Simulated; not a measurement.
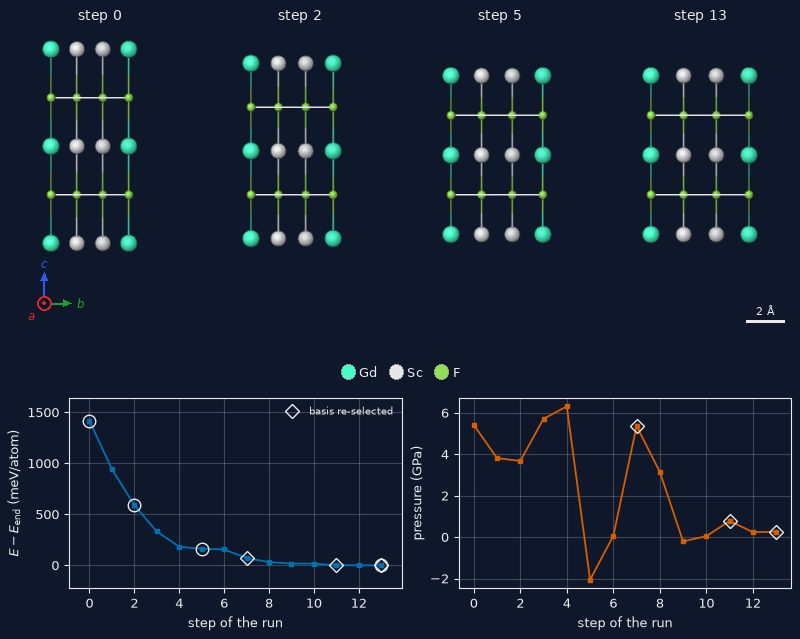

Frames of a relaxation of crystalline GdSc$_{2}$F$_{3}$ (a generated structure, set up in P6/mmm) (coarse preliminary run), marked on the history of the run. The picture is a ball-and-stick view of the cell of the calculation, seen along the a axis.

Computed with DFT PBE, scalar-relativistic, plane waves, PAW. Set-up: plane-wave cutoff 420 eV; k-point mesh 6 × 6 × 4; occupations gaussian; smearing width 0.1 eV; collinear spin; cell and atoms relaxed; force threshold 0.04 eV/Å; at most 70 steps.

Question: Describe the path.

Answer: Over 10 accepted moves (13 points after the start) the energy falls by 1417 meV per atom. All forces vanish by symmetry, so only the cell relaxes. The pressure goes from 5.42 to 0.26 GPa. At 3 points the geometry stayed and the basis and grid were re-selected for the new cell (energy shift of 84.6 meV per atom at most each time). No atom moves by more than 0.005 Å relative to the cell. Cell: a = b 4.771 → 6.010 Å (+26.0 %), c 5.151 → 4.216 Å (−18.2 %). Volume +29.9 %. Among the contacts that change: Sc–Sc 2.754 → 3.470 Å, Gd–Sc 2.754 → 3.470 Å, F–Sc 2.576 → 2.108 Å, F–Gd 2.576 → 2.108 Å. The space group stays P6/mmm (No. 191). Cost: 4 min on 1 thread of Intel(R) Xeon(R) Platinum 8259CL CPU @ 2.50GHz (Skylake/Cascade Lake) (shared host), peak memory 0.6 GiB. From step 0 to 2: volume +0.8 %, energy −826 meV per atom. From step 2 to 5: volume +13.3 %, energy −429 meV per atom. From step 5 to 13: volume +13.7 %, energy −162 meV per atom.

| step | E − E(0), meV/atom | pressure, GPa | volume, Å³/atom | note |
| --- | --- | --- | --- | --- |
| 0 | 0.00 | 5.42 | 16.922 |  |
| 1 | -472.60 | 3.82 | 17.128 |  |
| 2 | -826.24 | 3.68 | 17.057 |  |
| 3 | -1083.80 | 5.72 | 16.944 |  |
| 4 | -1234.65 | 6.31 | 17.630 |  |
| 5 | -1254.90 | -2.06 | 19.329 |  |
| 6 | -1260.29 | 0.06 | 18.861 |  |
| 7 | -1344.93 | 5.36 | 18.861 | same geometry, new basis |
| 8 | -1384.84 | 3.15 | 19.964 |  |
| 9 | -1399.55 | -0.21 | 21.563 |  |
| 10 | -1399.71 | 0.05 | 21.567 |  |
| 11 | -1415.02 | 0.78 | 21.567 | same geometry, new basis |
| 12 | -1415.91 | 0.24 | 21.979 |  |
| 13 | -1416.80 | 0.26 | 21.979 | same geometry, new basis |
